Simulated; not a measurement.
Molecular dynamics of Si2NH6OF (part 1 of 5)

Si2NH6OF, computed with RKS LDA/def2-SVP.

It belongs to a series of runs on one base structure; here: dynamics from the highest image of the converged band. Figures and captions count atoms from 1; the log counts them from 0 in places.

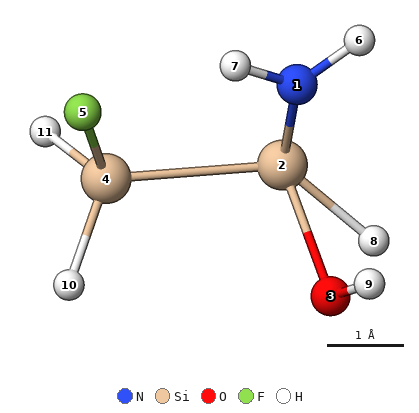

The structure as given in the input (ball-and-stick view, seen at a tilt; atoms are numbered from 1 in the order of the input). Bond lengths as drawn: F–Si 1.65 Å, H–N 1.02 to 1.03 Å, H–O 0.99 Å, H–Si 1.51 to 1.62 Å, N–Si 1.72 Å, O–Si 1.93 Å and Si–Si 2.34 Å.

The input
```yaml
crystal:
  periodic: [false, false, false]
  atoms:
    - { symbol: "N", position_ang: [-0.788989, 1.306446, -0.335018] }
    - { symbol: Si, position_ang: [-0.629287, -0.384604, -0.62269] }
    - { symbol: O, position_ang: [0.859188, -0.61218, -1.826556] }
    - { symbol: Si, position_ang: [0.2918, -0.861495, 1.480281] }
    - { symbol: F, position_ang: [0.433201, 0.632522, 2.165254] }
    - { symbol: H, position_ang: [-1.392854, 1.932551, -0.873589] }
    - { symbol: H, position_ang: [-0.437242, 1.712868, 0.543011] }
    - { symbol: H, position_ang: [-0.399673, -0.910551, -2.134664] }
    - { symbol: H, position_ang: [1.036282, 0.284438, -2.197285] }
    - { symbol: H, position_ang: [1.669556, -1.471587, 1.425974] }
    - { symbol: H, position_ang: [-0.576583, -1.685308, 2.396081] }
basis:
  gaussian: { orbitals: def2-SVP }
hamiltonian:
  xc: lda
md:
  timestep: 0.5
  n_steps: 200
  ensemble: nve
  temperature: 100.0
  initial_velocities: maxwell_boltzmann
  seed: 8297
```

Machine: 2 threads of Intel Xeon (Sapphire Rapids), 16 GiB of memory available, shared host.

Launch command:
```bash
dft run input.yaml --threads 2 --pin off --max-ram 3072MiB --backend cpu --events-out ev --progress --plain --runs-dir out
```

The program's output
```
Engine: dft, x86_64-unknown-linux-gnu
Functional definition: SPW92
  exchange = slater_x
  correlation = pw_c
1203 factors; their error is unknown
mean field evaluation 1: about -21976.5022 eV, gradient 8.2e1 eV
mean field evaluation 2: about -21875.7612 eV, gradient 2.0e2 eV
mean field evaluation 4: about -21986.6933 eV, gradient 3.4e1 eV
mean field evaluation 8: about -21989.3627 eV, gradient 6.1e-1 eV
mean field evaluation 16: about -21989.2778 eV, gradient 1.4e-4 eV
mean field -21989.27783265 eV, -808.0910554821 hartree, gradient 8.0e-5 eV, S^2 0.000000; 0 other end points of the search recorded, 0 dependent functions left out
the calculation of the forces begins
reference -21989.27786941 eV, -808.0910568330 hartree; 29, 29 occupied and 79, 79 virtual orbitals, 1203 factors
md step     0: t =     0.00 fs  T =   100.0 K  F+E_penalty+E_count = -21989.27783265 eV  E_kin = 0.116334 eV  conserved = -21989.16149865 eV  (28 SCF iters)
these checks for a lower state are left out or cut short: starts, cluster_reference, orbital_swaps, neighbouring_geometries, increment
1203 factors; their error is unknown
mean field -21989.27530628 eV, -808.0909626397 hartree, gradient 9.6e-6 eV, S^2 0.000000; 0 other end points of the search recorded, 0 dependent functions left out
the calculation of the forces begins
reference -21989.27534304 eV, -808.0909639906 hartree; 29, 29 occupied and 79, 79 virtual orbitals, 1203 factors
md step     1: t =     0.50 fs  T =    97.9 K  F+E_penalty+E_count = -21989.27530628 eV  E_kin = 0.113855 eV  conserved = -21989.16145089 eV  (33 SCF iters)
[... from here on the SCF iterations and repeated set-up lines of each step are left out, up to the last step ...]
md step     2: t =     1.00 fs  T =    92.1 K  F+E_penalty+E_count = -21989.26843826 eV  E_kin = 0.107100 eV  conserved = -21989.16133817 eV  (33 SCF iters)
md step     3: t =     1.50 fs  T =    84.1 K  F+E_penalty+E_count = -21989.25898035 eV  E_kin = 0.097780 eV  conserved = -21989.16120077 eV  (32 SCF iters)
md step     4: t =     2.00 fs  T =    75.6 K  F+E_penalty+E_count = -21989.24908318 eV  E_kin = 0.088002 eV  conserved = -21989.16108165 eV  (33 SCF iters)
md step     5: t =     2.50 fs  T =    68.4 K  F+E_penalty+E_count = -21989.24062045 eV  E_kin = 0.079608 eV  conserved = -21989.16101267 eV  (32 SCF iters)
md step     6: t =     3.00 fs  T =    63.3 K  F+E_penalty+E_count = -21989.23468158 eV  E_kin = 0.073675 eV  conserved = -21989.16100666 eV  (32 SCF iters)
md step     7: t =     3.50 fs  T =    60.4 K  F+E_penalty+E_count = -21989.23136580 eV  E_kin = 0.070311 eV  conserved = -21989.16105499 eV  (33 SCF iters)
md step     8: t =     4.00 fs  T =    59.1 K  F+E_penalty+E_count = -21989.22992132 eV  E_kin = 0.068790 eV  conserved = -21989.16113121 eV  (32 SCF iters)
md step     9: t =     4.50 fs  T =    58.4 K  F+E_penalty+E_count = -21989.22917495 eV  E_kin = 0.067977 eV  conserved = -21989.16119780 eV  (32 SCF iters)
md step    10: t =     5.00 fs  T =    57.5 K  F+E_penalty+E_count = -21989.22811355 eV  E_kin = 0.066891 eV  conserved = -21989.16122228 eV  (32 SCF iters)
md step    11: t =     5.50 fs  T =    56.0 K  F+E_penalty+E_count = -21989.22638649 eV  E_kin = 0.065195 eV  conserved = -21989.16119143 eV  (32 SCF iters)
md step    12: t =     6.00 fs  T =    54.5 K  F+E_penalty+E_count = -21989.22449121 eV  E_kin = 0.063368 eV  conserved = -21989.16112289 eV  (32 SCF iters)
md step    13: t =     6.50 fs  T =    53.7 K  F+E_penalty+E_count = -21989.22349062 eV  E_kin = 0.062431 eV  conserved = -21989.16105925 eV  (32 SCF iters)
md step    14: t =     7.00 fs  T =    54.4 K  F+E_penalty+E_count = -21989.22435604 eV  E_kin = 0.063311 eV  conserved = -21989.16104517 eV  (33 SCF iters)
md step    15: t =     7.50 fs  T =    56.9 K  F+E_penalty+E_count = -21989.22729097 eV  E_kin = 0.066192 eV  conserved = -21989.16109874 eV  (33 SCF iters)
md step    16: t =     8.00 fs  T =    60.4 K  F+E_penalty+E_count = -21989.23146697 eV  E_kin = 0.070271 eV  conserved = -21989.16119593 eV  (33 SCF iters)
md step    17: t =     8.50 fs  T =    63.7 K  F+E_penalty+E_count = -21989.23537721 eV  E_kin = 0.074091 eV  conserved = -21989.16128634 eV  (30 SCF iters)
md step    18: t =     9.00 fs  T =    65.6 K  F+E_penalty+E_count = -21989.23760386 eV  E_kin = 0.076281 eV  conserved = -21989.16132322 eV  (33 SCF iters)
md step    19: t =     9.50 fs  T =    65.6 K  F+E_penalty+E_count = -21989.23755577 eV  E_kin = 0.076271 eV  conserved = -21989.16128487 eV  (31 SCF iters)
md step    20: t =    10.00 fs  T =    64.1 K  F+E_penalty+E_count = -21989.23580909 eV  E_kin = 0.074626 eV  conserved = -21989.16118342 eV  (31 SCF iters)
md step    21: t =    10.50 fs  T =    62.6 K  F+E_penalty+E_count = -21989.23393150 eV  E_kin = 0.072877 eV  conserved = -21989.16105426 eV  (31 SCF iters)
md step    22: t =    11.00 fs  T =    62.7 K  F+E_penalty+E_count = -21989.23393307 eV  E_kin = 0.072992 eV  conserved = -21989.16094100 eV  (32 SCF iters)
md step    23: t =    11.50 fs  T =    65.9 K  F+E_penalty+E_count = -21989.23759222 eV  E_kin = 0.076714 eV  conserved = -21989.16087782 eV  (32 SCF iters)
md step    24: t =    12.00 fs  T =    73.1 K  F+E_penalty+E_count = -21989.24591000 eV  E_kin = 0.085029 eV  conserved = -21989.16088066 eV  (32 SCF iters)
md step    25: t =    12.50 fs  T =    84.2 K  F+E_penalty+E_count = -21989.25885576 eV  E_kin = 0.097913 eV  conserved = -21989.16094316 eV  (31 SCF iters)
md step    26: t =    13.00 fs  T =    98.4 K  F+E_penalty+E_count = -21989.27547275 eV  E_kin = 0.114436 eV  conserved = -21989.16103722 eV  (32 SCF iters)
md step    27: t =    13.50 fs  T =   114.5 K  F+E_penalty+E_count = -21989.29431709 eV  E_kin = 0.133195 eV  conserved = -21989.16112215 eV  (31 SCF iters)
md step    28: t =    14.00 fs  T =   131.5 K  F+E_penalty+E_count = -21989.31410153 eV  E_kin = 0.152945 eV  conserved = -21989.16115682 eV  (31 SCF iters)
md step    29: t =    14.50 fs  T =   148.9 K  F+E_penalty+E_count = -21989.33434085 eV  E_kin = 0.173225 eV  conserved = -21989.16111543 eV  (31 SCF iters)
md step    30: t =    15.00 fs  T =   167.4 K  F+E_penalty+E_count = -21989.35574336 eV  E_kin = 0.194741 eV  conserved = -21989.16100242 eV  (31 SCF iters)
md step    31: t =    15.50 fs  T =   188.5 K  F+E_penalty+E_count = -21989.38013034 eV  E_kin = 0.219276 eV  conserved = -21989.16085459 eV  (31 SCF iters)
md step    32: t =    16.00 fs  T =   214.2 K  F+E_penalty+E_count = -21989.40985846 eV  E_kin = 0.249131 eV  conserved = -21989.16072766 eV  (31 SCF iters)
md step    33: t =    16.50 fs  T =   246.1 K  F+E_penalty+E_count = -21989.44699357 eV  E_kin = 0.286334 eV  conserved = -21989.16065980 eV  (30 SCF iters)
md step    34: t =    17.00 fs  T =   285.4 K  F+E_penalty+E_count = -21989.49271480 eV  E_kin = 0.332061 eV  conserved = -21989.16065365 eV  (29 SCF iters)
md step    35: t =    17.50 fs  T =   332.3 K  F+E_penalty+E_count = -21989.54728065 eV  E_kin = 0.386605 eV  conserved = -21989.16067529 eV  (29 SCF iters)
md step    36: t =    18.00 fs  T =   386.7 K  F+E_penalty+E_count = -21989.61054216 eV  E_kin = 0.449861 eV  conserved = -21989.16068089 eV  (29 SCF iters)
md step    37: t =    18.50 fs  T =   448.7 K  F+E_penalty+E_count = -21989.68261735 eV  E_kin = 0.521972 eV  conserved = -21989.16064531 eV  (31 SCF iters)
md step    38: t =    19.00 fs  T =   519.0 K  F+E_penalty+E_count = -21989.76429217 eV  E_kin = 0.603716 eV  conserved = -21989.16057618 eV  (29 SCF iters)
md step    39: t =    19.50 fs  T =   598.6 K  F+E_penalty+E_count = -21989.85692617 eV  E_kin = 0.696417 eV  conserved = -21989.16050935 eV  (29 SCF iters)
md step    40: t =    20.00 fs  T =   688.9 K  F+E_penalty+E_count = -21989.96191801 eV  E_kin = 0.801423 eV  conserved = -21989.16049537 eV  (30 SCF iters)
md step    41: t =    20.50 fs  T =   790.3 K  F+E_penalty+E_count = -21990.07994762 eV  E_kin = 0.919365 eV  conserved = -21989.16058269 eV  (30 SCF iters)
md step    42: t =    21.00 fs  T =   902.1 K  F+E_penalty+E_count = -21990.21025466 eV  E_kin = 1.049452 eV  conserved = -21989.16080312 eV  (30 SCF iters)
md step    43: t =    21.50 fs  T =  1022.1 K  F+E_penalty+E_count = -21990.35017789 eV  E_kin = 1.189017 eV  conserved = -21989.16116068 eV  (30 SCF iters)
md step    44: t =    22.00 fs  T =  1146.3 K  F+E_penalty+E_count = -21990.49512982 eV  E_kin = 1.333507 eV  conserved = -21989.16162286 eV  (30 SCF iters)
md step    45: t =    22.50 fs  T =  1269.6 K  F+E_penalty+E_count = -21990.63911233 eV  E_kin = 1.476992 eV  conserved = -21989.16212058 eV  (29 SCF iters)
md step    46: t =    23.00 fs  T =  1386.7 K  F+E_penalty+E_count = -21990.77572860 eV  E_kin = 1.613162 eV  conserved = -21989.16256677 eV  (29 SCF iters)
md step    47: t =    23.50 fs  T =  1492.7 K  F+E_penalty+E_count = -21990.89941193 eV  E_kin = 1.736519 eV  conserved = -21989.16289245 eV  (29 SCF iters)
md step    48: t =    24.00 fs  T =  1584.5 K  F+E_penalty+E_count = -21991.00638912 eV  E_kin = 1.843317 eV  conserved = -21989.16307164 eV  (29 SCF iters)
md step    49: t =    24.50 fs  T =  1660.6 K  F+E_penalty+E_count = -21991.09496489 eV  E_kin = 1.931829 eV  conserved = -21989.16313636 eV  (29 SCF iters)
md step    50: t =    25.00 fs  T =  1720.8 K  F+E_penalty+E_count = -21991.16498964 eV  E_kin = 2.001838 eV  conserved = -21989.16315172 eV  (29 SCF iters)
md step    51: t =    25.50 fs  T =  1765.3 K  F+E_penalty+E_count = -21991.21687239 eV  E_kin = 2.053702 eV  conserved = -21989.16317016 eV  (29 SCF iters)
md step    52: t =    26.00 fs  T =  1794.5 K  F+E_penalty+E_count = -21991.25079627 eV  E_kin = 2.087595 eV  conserved = -21989.16320149 eV  (29 SCF iters)
md step    53: t =    26.50 fs  T =  1808.0 K  F+E_penalty+E_count = -21991.26659130 eV  E_kin = 2.103375 eV  conserved = -21989.16321596 eV  (29 SCF iters)
md step    54: t =    27.00 fs  T =  1806.0 K  F+E_penalty+E_count = -21991.26420756 eV  E_kin = 2.101032 eV  conserved = -21989.16317585 eV  (29 SCF iters)
md step    55: t =    27.50 fs  T =  1789.0 K  F+E_penalty+E_count = -21991.24432660 eV  E_kin = 2.081262 eV  conserved = -21989.16306433 eV  (29 SCF iters)
md step    56: t =    28.00 fs  T =  1758.5 K  F+E_penalty+E_count = -21991.20865846 eV  E_kin = 2.045763 eV  conserved = -21989.16289551 eV  (29 SCF iters)
md step    57: t =    28.50 fs  T =  1716.7 K  F+E_penalty+E_count = -21991.15977273 eV  E_kin = 1.997069 eV  conserved = -21989.16270357 eV  (29 SCF iters)
md step    58: t =    29.00 fs  T =  1665.9 K  F+E_penalty+E_count = -21991.10059316 eV  E_kin = 1.938066 eV  conserved = -21989.16252735 eV  (29 SCF iters)
md step    59: t =    29.50 fs  T =  1608.6 K  F+E_penalty+E_count = -21991.03379048 eV  E_kin = 1.871392 eV  conserved = -21989.16239873 eV  (29 SCF iters)
md step    60: t =    30.00 fs  T =  1546.4 K  F+E_penalty+E_count = -21990.96129405 eV  E_kin = 1.798963 eV  conserved = -21989.16233098 eV  (29 SCF iters)
md step    61: t =    30.50 fs  T =  1480.0 K  F+E_penalty+E_count = -21990.88408664 eV  E_kin = 1.721772 eV  conserved = -21989.16231414 eV  (29 SCF iters)
md step    62: t =    31.00 fs  T =  1409.8 K  F+E_penalty+E_count = -21990.80236456 eV  E_kin = 1.640047 eV  conserved = -21989.16231776 eV  (29 SCF iters)
md step    63: t =    31.50 fs  T =  1335.6 K  F+E_penalty+E_count = -21990.71604247 eV  E_kin = 1.553748 eV  conserved = -21989.16229455 eV  (29 SCF iters)
md step    64: t =    32.00 fs  T =  1257.8 K  F+E_penalty+E_count = -21990.62547756 eV  E_kin = 1.463276 eV  conserved = -21989.16220195 eV  (29 SCF iters)
md step    65: t =    32.50 fs  T =  1177.7 K  F+E_penalty+E_count = -21990.53212457 eV  E_kin = 1.370102 eV  conserved = -21989.16202263 eV  (29 SCF iters)
md step    66: t =    33.00 fs  T =  1097.7 K  F+E_penalty+E_count = -21990.43878663 eV  E_kin = 1.277005 eV  conserved = -21989.16178131 eV  (29 SCF iters)
md step    67: t =    33.50 fs  T =  1020.9 K  F+E_penalty+E_count = -21990.34920961 eV  E_kin = 1.187666 eV  conserved = -21989.16154328 eV  (29 SCF iters)
md step    68: t =    34.00 fs  T =   950.4 K  F+E_penalty+E_count = -21990.26707296 eV  E_kin = 1.105687 eV  conserved = -21989.16138561 eV  (29 SCF iters)
md step    69: t =    34.50 fs  T =   888.4 K  F+E_penalty+E_count = -21990.19482836 eV  E_kin = 1.033474 eV  conserved = -21989.16135394 eV  (29 SCF iters)
md step    70: t =    35.00 fs  T =   835.2 K  F+E_penalty+E_count = -21990.13300802 eV  E_kin = 0.971567 eV  conserved = -21989.16144143 eV  (29 SCF iters)
md step    71: t =    35.50 fs  T =   789.7 K  F+E_penalty+E_count = -21990.08032793 eV  E_kin = 0.918724 eV  conserved = -21989.16160395 eV  (29 SCF iters)
md step    72: t =    36.00 fs  T =   750.1 K  F+E_penalty+E_count = -21990.03437792 eV  E_kin = 0.872584 eV  conserved = -21989.16179363 eV  (29 SCF iters)
md step    73: t =    36.50 fs  T =   713.8 K  F+E_penalty+E_count = -21989.99238721 eV  E_kin = 0.830403 eV  conserved = -21989.16198459 eV  (29 SCF iters)
md step    74: t =    37.00 fs  T =   678.7 K  F+E_penalty+E_count = -21989.95168367 eV  E_kin = 0.789511 eV  conserved = -21989.16217223 eV  (29 SCF iters)
md step    75: t =    37.50 fs  T =   642.5 K  F+E_penalty+E_count = -21989.90984775 eV  E_kin = 0.747499 eV  conserved = -21989.16234844 eV  (29 SCF iters)
md step    76: t =    38.00 fs  T =   603.8 K  F+E_penalty+E_count = -21989.86489077 eV  E_kin = 0.702413 eV  conserved = -21989.16247818 eV  (29 SCF iters)
md step    77: t =    38.50 fs  T =   561.6 K  F+E_penalty+E_count = -21989.81583256 eV  E_kin = 0.653355 eV  conserved = -21989.16247755 eV  (29 SCF iters)
md step    78: t =    39.00 fs  T =   517.2 K  F+E_penalty+E_count = -21989.76391079 eV  E_kin = 0.601675 eV  conserved = -21989.16223617 eV  (29 SCF iters)
md step    79: t =    39.50 fs  T =   474.9 K  F+E_penalty+E_count = -21989.71415689 eV  E_kin = 0.552491 eV  conserved = -21989.16166618 eV  (30 SCF iters)
md step    80: t =    40.00 fs  T =   443.3 K  F+E_penalty+E_count = -21989.67650459 eV  E_kin = 0.515709 eV  conserved = -21989.16079528 eV  (30 SCF iters)
md step    81: t =    40.50 fs  T =   434.3 K  F+E_penalty+E_count = -21989.66511059 eV  E_kin = 0.505271 eV  conserved = -21989.15983995 eV  (30 SCF iters)
md step    82: t =    41.00 fs  T =   460.5 K  F+E_penalty+E_count = -21989.69493330 eV  E_kin = 0.535762 eV  conserved = -21989.15917157 eV  (29 SCF iters)
md step    83: t =    41.50 fs  T =   530.4 K  F+E_penalty+E_count = -21989.77616966 eV  E_kin = 0.617027 eV  conserved = -21989.15914236 eV  (29 SCF iters)
md step    84: t =    42.00 fs  T =   644.0 K  F+E_penalty+E_count = -21989.90911156 eV  E_kin = 0.749242 eV  conserved = -21989.15986985 eV  (29 SCF iters)
md step    85: t =    42.50 fs  T =   792.0 K  F+E_penalty+E_count = -21990.08249168 eV  E_kin = 0.921338 eV  conserved = -21989.16115398 eV  (29 SCF iters)
md step    86: t =    43.00 fs  T =   957.5 K  F+E_penalty+E_count = -21990.27646170 eV  E_kin = 1.113866 eV  conserved = -21989.16259613 eV  (29 SCF iters)
md step    87: t =    43.50 fs  T =  1121.5 K  F+E_penalty+E_count = -21990.46848899 eV  E_kin = 1.304676 eV  conserved = -21989.16381250 eV  (29 SCF iters)
md step    88: t =    44.00 fs  T =  1267.5 K  F+E_penalty+E_count = -21990.63912832 eV  E_kin = 1.474547 eV  conserved = -21989.16458157 eV  (29 SCF iters)
md step    89: t =    44.50 fs  T =  1384.5 K  F+E_penalty+E_count = -21990.77550459 eV  E_kin = 1.610638 eV  conserved = -21989.16486609 eV  (29 SCF iters)
md step    90: t =    45.00 fs  T =  1467.6 K  F+E_penalty+E_count = -21990.87207820 eV  E_kin = 1.707323 eV  conserved = -21989.16475499 eV  (28 SCF iters)
md step    91: t =    45.50 fs  T =  1517.2 K  F+E_penalty+E_count = -21990.92946370 eV  E_kin = 1.765075 eV  conserved = -21989.16438911 eV  (29 SCF iters)
md step    92: t =    46.00 fs  T =  1537.4 K  F+E_penalty+E_count = -21990.95239478 eV  E_kin = 1.788493 eV  conserved = -21989.16390222 eV  (29 SCF iters)
md step    93: t =    46.50 fs  T =  1533.8 K  F+E_penalty+E_count = -21990.94769252 eV  E_kin = 1.784296 eV  conserved = -21989.16339637 eV  (29 SCF iters)
md step    94: t =    47.00 fs  T =  1512.7 K  F+E_penalty+E_count = -21990.92266566 eV  E_kin = 1.759730 eV  conserved = -21989.16293533 eV  (29 SCF iters)
md step    95: t =    47.50 fs  T =  1479.8 K  F+E_penalty+E_count = -21990.88405966 eV  E_kin = 1.721505 eV  conserved = -21989.16255515 eV  (29 SCF iters)
md step    96: t =    48.00 fs  T =  1440.0 K  F+E_penalty+E_count = -21990.83747219 eV  E_kin = 1.675207 eV  conserved = -21989.16226495 eV  (28 SCF iters)
md step    97: t =    48.50 fs  T =  1396.9 K  F+E_penalty+E_count = -21990.78716387 eV  E_kin = 1.625108 eV  conserved = -21989.16205575 eV  (29 SCF iters)
md step    98: t =    49.00 fs  T =  1353.2 K  F+E_penalty+E_count = -21990.73618447 eV  E_kin = 1.574283 eV  conserved = -21989.16190129 eV  (29 SCF iters)
md step    99: t =    49.50 fs  T =  1310.9 K  F+E_penalty+E_count = -21990.68677244 eV  E_kin = 1.525006 eV  conserved = -21989.16176619 eV  (30 SCF iters)
md step   100: t =    50.00 fs  T =  1271.6 K  F+E_penalty+E_count = -21990.64090401 eV  E_kin = 1.479285 eV  conserved = -21989.16161918 eV  (29 SCF iters)
md step   101: t =    50.50 fs  T =  1237.2 K  F+E_penalty+E_count = -21990.60076181 eV  E_kin = 1.439309 eV  conserved = -21989.16145305 eV  (30 SCF iters)
md step   102: t =    51.00 fs  T =  1209.9 K  F+E_penalty+E_count = -21990.56882801 eV  E_kin = 1.407532 eV  conserved = -21989.16129600 eV  (30 SCF iters)
md step   103: t =    51.50 fs  T =  1191.6 K  F+E_penalty+E_count = -21990.54745027 eV  E_kin = 1.386251 eV  conserved = -21989.16119930 eV  (30 SCF iters)
md step   104: t =    52.00 fs  T =  1183.5 K  F+E_penalty+E_count = -21990.53807356 eV  E_kin = 1.376869 eV  conserved = -21989.16120480 eV  (30 SCF iters)
md step   105: t =    52.50 fs  T =  1185.7 K  F+E_penalty+E_count = -21990.54063016 eV  E_kin = 1.379317 eV  conserved = -21989.16131268 eV  (30 SCF iters)
md step   106: t =    53.00 fs  T =  1196.6 K  F+E_penalty+E_count = -21990.55353875 eV  E_kin = 1.392058 eV  conserved = -21989.16148078 eV  (30 SCF iters)
md step   107: t =    53.50 fs  T =  1214.3 K  F+E_penalty+E_count = -21990.57432669 eV  E_kin = 1.412671 eV  conserved = -21989.16165555 eV  (29 SCF iters)
md step   108: t =    54.00 fs  T =  1236.6 K  F+E_penalty+E_count = -21990.60044187 eV  E_kin = 1.438640 eV  conserved = -21989.16180190 eV  (28 SCF iters)
md step   109: t =    54.50 fs  T =  1261.7 K  F+E_penalty+E_count = -21990.62976775 eV  E_kin = 1.467843 eV  conserved = -21989.16192453 eV  (29 SCF iters)
md step   110: t =    55.00 fs  T =  1288.1 K  F+E_penalty+E_count = -21990.66058901 eV  E_kin = 1.498536 eV  conserved = -21989.16205326 eV  (29 SCF iters)
md step   111: t =    55.50 fs  T =  1314.2 K  F+E_penalty+E_count = -21990.69113132 eV  E_kin = 1.528902 eV  conserved = -21989.16222915 eV  (29 SCF iters)
md step   112: t =    56.00 fs  T =  1337.9 K  F+E_penalty+E_count = -21990.71891724 eV  E_kin = 1.556428 eV  conserved = -21989.16248954 eV  (29 SCF iters)
```

Time and hardware: the LDA/def2-SVP dynamics run behind this (11 atoms in its input) took 4.2 min of wall time on 2 threads of Intel Xeon Platinum 8488C (Sapphire Rapids). The machine was shared with other jobs. The program was a development build.
